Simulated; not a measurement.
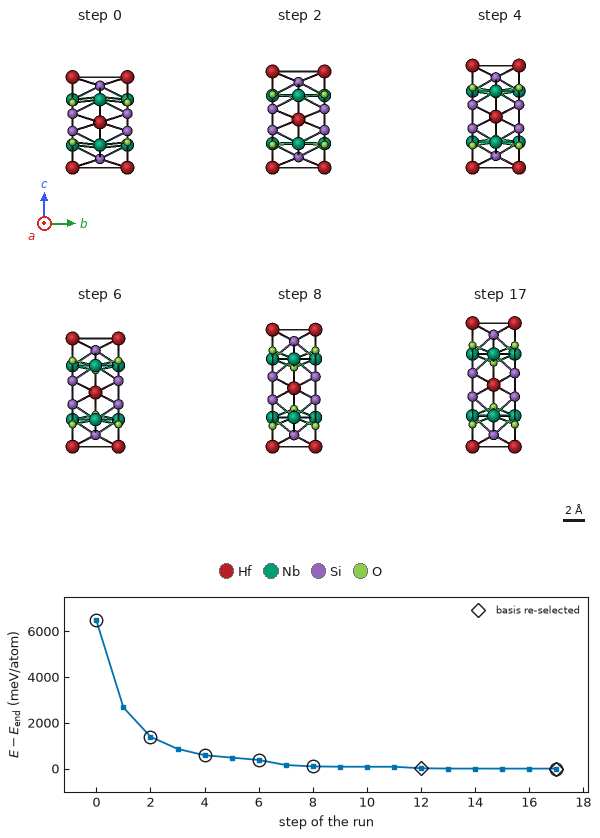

Frames of a relaxation of a crystal of HfNb₂Si₂O₂ (a generated structure, set up in I4/mmm) (coarse preliminary run), marked on the history of the run. Style: ball-and-stick. Shown: the conventional cell (2 times the calculation's cell), along the a axis. Lengths and directions refer to the drawn axes.

Level of theory: DFT PBE, scalar-relativistic, plane waves, PAW.

Input file:
```yaml
crystal:
  lattice:
    - [-2.65992535, 2.65992535, 4.39073175]
    - [2.65992535, -2.65992535, 4.39073175]
    - [2.65992535, 2.65992535, -4.39073175]
  atoms:
    - { symbol: Hf, position: [0.0, 0.0, 0.0] }
    - { symbol: Nb, position: [0.75, 0.25, 0.5] }
    - { symbol: Nb, position: [0.25, 0.75, 0.5] }
    - { symbol: Si, position: [0.59601891, 0.59601891, 0.0] }
    - { symbol: Si, position: [0.40398109, 0.40398109, 0.0] }
    - { symbol: O, position: [0.71876978, 0.71876978, 0.0] }
    - { symbol: O, position: [0.28123022, 0.28123022, 0.0] }
basis:
  ecutwfc: 420
kpoints:
  mp_grid: { grid: [4, 4, 4] }
hamiltonian:
  xc: pbe
scf:
  occupations: { method: gaussian, width: 0.1 }
  lower_state_search: "off"
output:
  forces: true
  stress: true
  eigenvalues: true
relax:
  adjacent_minimum: "off"
  f_tol: 0.04
  max_steps: 70
  cell: { stress_tol: 0.4 }
```

Launched with:
```bash
dft run input.yaml --threads 1 --pin off --max-ram 2560MiB --backend cpu --events-out ev --progress --plain --runs-dir out
```

What happens along the run?

After 15 accepted moves (17 points after the start) the energy has fallen by 6475 meV per atom. Largest force component: 97 eV/Å at the start, 0.0021 eV/Å at the end. The pressure goes from 90.92 to 0.07 GPa. The SCF was repeated twice at an unchanged geometry on a basis and grid sized afresh for the cell, which shifted the energy by 64.1 meV per atom at most. The largest moves relative to the cell, 1.22 Å, are those of O6 and O7. O6 goes along +c. Largest moves by element: O 1.22 Å, Si 0.01 Å. Hf and Nb stay in place. The drawn cell changes as follows: a = b 5.320 → 4.097 Å (−23.0 %), c 8.781 → 11.977 Å (+36.4 %); the volume changes by −19.1 %. Among the contacts that change: Si4–O6 1.078 → 2.701 Å, Hf1–Si4 3.548 → 4.853 Å, Nb2–Nb3 3.762 → 2.897 Å, Hf1–Si4 (another image) 3.855 → 3.111 Å. Near contacts open, among them: Si4–O6 (1.08 → 2.70 Å), Si5–O7 (1.08 → 2.70 Å). Among the angles between lasting bonds that change: Nb2–O7–Nb2 168.2° → 135.3°, Nb2–Si4–Nb2 126.1° → 95.6°, Hf1–O7–Nb2 84.1° → 112.4°. The space group stays I4/mmm (No. 139). Cost: 4.4 min on 1 thread of Intel(R) Xeon(R) Processor @ 2.50GHz (Skylake/Cascade Lake), on a shared host, peak memory 0.49 GiB. Energy changes below include the shifts from bases selected anew. From step 0 to 2: O atoms move most (0.40 Å), volume −4.8 %, energy −5078 meV per atom. From step 2 to 4: O atoms move most (0.21 Å), volume −14.9 %, energy −811 meV per atom. From step 4 to 6: O atoms move most (0.12 Å), volume +3.2 %, energy −205 meV per atom. From step 6 to 8: O atoms move most (0.32 Å), volume −5.4 %, energy −284 meV per atom. From step 8 to 17: Si atoms move most (0.05 Å), volume +2.2 %, energy −97.2 meV per atom.
